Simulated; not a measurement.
**Phonon calculation, with input and output: Si2H2**

Si2H2, computed with RHF-MP2, frozen core/def2-TZVP.

Figures and captions count atoms from 1; the log counts them from 0 in places.

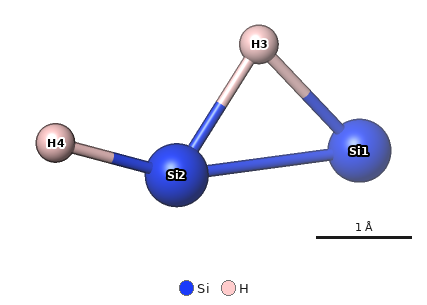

Fig. 1: The structure (ball-and-stick view, seen at a tilt; atoms are numbered from 1 in the order of the input). Bond lengths as drawn: H–Si 1.48 to 1.70 Å and Si–Si 2.12 Å.

Input file:
```yaml
crystal:
  periodic: [false, false, false]
  atoms:
    - { symbol: Si, position_ang: [0.004666, -0.736386, 1.584943] }
    - { symbol: Si, position_ang: [-0.46033, 0.398642, -0.147159] }
    - { symbol: H, position_ang: [0.798284, -0.613092, 0.082705] }
    - { symbol: H, position_ang: [-0.342619, 0.950834, -1.520489] }
basis:
  gaussian: { orbitals: def2-TZVP }
hamiltonian:
  xc: hf
correlation:
  method: mp2
phonons: {}
```

Machine: 1 thread of Arm Neoverse N1, 60 GiB of memory available, shared host.

Command:
```bash
dft run input.yaml --threads 1 --pin off --max-ram 2560MiB --backend cpu --events-out ev --progress --plain --runs-dir out
```

What the program printed:
```
Engine: dft, aarch64-unknown-linux-gnu
Functional definition: HF
  exchange = exact_x
  correlation = 0
these checks for a lower state are left out or cut short: cluster_reference
587 factors; integrals over basis functions are off by at most 3.0e-4 eV
mean field evaluation 1: about -15752.5105 eV, gradient 1.0e1 eV
mean field evaluation 2: about -15752.5124 eV, gradient 1.0e1 eV
mean field evaluation 4: about -15753.1776 eV, gradient 1.2e0 eV
mean field evaluation 8: about -15753.1920 eV, gradient 1.5e-3 eV
mean field -15753.19201059 eV, -578.9191284922 hartree, gradient 2.0e-6 eV, S^2 0.000000; 0 other end points of the search recorded, 0 dependent functions left out; unrestricted orbitals would lower it
10 core orbitals not correlated: weight in the atoms' cores, before any rotation towards them, 1.000 or more for the frozen orbitals, at most 0.000 for the correlated occupied ones
reference -15753.19201059 eV, -578.9191284922 hartree; 5, 5 occupied and 71, 71 virtual orbitals, 587 factors
second order -6.09164502 eV of doubles, -0.00000000 eV of singles
the calculation of the forces begins
these checks for a lower state are left out or cut short: starts, cluster_reference, orbital_swaps, neighbouring_geometries, increment
587 factors; integrals over basis functions are off by at most 3.0e-4 eV
mean field evaluation 16: about -15753.1913 eV, gradient 4.1e-5 eV
mean field -15753.19134642 eV, -578.9191040844 hartree, gradient 2.2e-6 eV, S^2 0.000000; 0 other end points of the search recorded, 0 dependent functions left out; unrestricted orbitals would lower it
[... from here on the field's lines of each further geometry are left out, up to the last ...]
10 core orbitals not correlated: weight in the atoms' cores, before any rotation towards them, 1.000 or more for the frozen orbitals, at most 0.000 for the correlated occupied ones
reference -15753.19250559 eV, -578.9191466830 hartree; 5, 5 occupied and 71, 71 virtual orbitals, 587 factors
second order -6.09110129 eV of doubles, -0.00000000 eV of singles
the calculation of the forces begins
these checks for a lower state are left out or cut short: starts, cluster_reference, orbital_swaps, neighbouring_geometries, increment
587 factors; integrals over basis functions are off by at most 3.0e-4 eV
mean field -15753.19141734 eV, -578.9191066906 hartree, gradient 2.9e-6 eV, S^2 0.000000; 0 other end points of the search recorded, 0 dependent functions left out; unrestricted orbitals would lower it
10 core orbitals not correlated: weight in the atoms' cores, before any rotation towards them, 1.000 or more for the frozen orbitals, at most 0.000 for the correlated occupied ones
reference -15753.19141734 eV, -578.9191066906 hartree; 5, 5 occupied and 71, 71 virtual orbitals, 587 factors
second order -6.09219062 eV of doubles, -0.00000000 eV of singles
the calculation of the forces begins
Total energy: -15759.28365561 eV, -579.1429923175 hartree
Atom 0 at     0.004666    -0.736386     1.584943 Å, force    -0.000215    -0.000566     0.000665 eV/Å
Atom 1 at    -0.460330     0.398642    -0.147159 Å, force     0.000817     0.000136    -0.000044 eV/Å
Atom 2 at     0.798284    -0.613092     0.082705 Å, force    -0.000473     0.000757    -0.000474 eV/Å
Atom 3 at    -0.342619     0.950834    -1.520489 Å, force    -0.000129    -0.000327    -0.000147 eV/Å
Dipole moment:    -0.050732     0.115344    -0.169952 e Å
Vibrations: 275.61 479.54 614.62 1235.54 1705.01 2245.40 cm⁻¹, zero-point energy 0.406403 eV
Checks for a lower state left out: cluster_reference
```

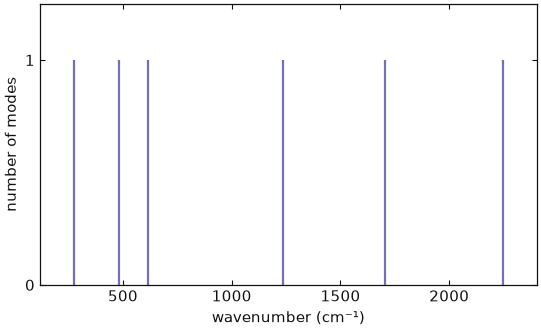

Fig. 2: Harmonic vibrational wavenumbers from the force constants; neighbouring modes closer than 9 cm⁻¹ are counted in one stick. 6 modes from 276 to 2245 cm⁻¹, none imaginary.

Key numbers:

```json
{"quantity": "outcome", "value": "converged"}
{"quantity": "total energy", "value": "−15759.2837 eV"}
{"quantity": "mean-field energy", "value": "−15753.1920 eV"}
{"quantity": "largest force (length of the vector)", "value": "0.001 eV/Å"}
{"quantity": "wall time", "value": "55 s"}
{"quantity": "peak memory", "value": "0.14 GiB"}
```
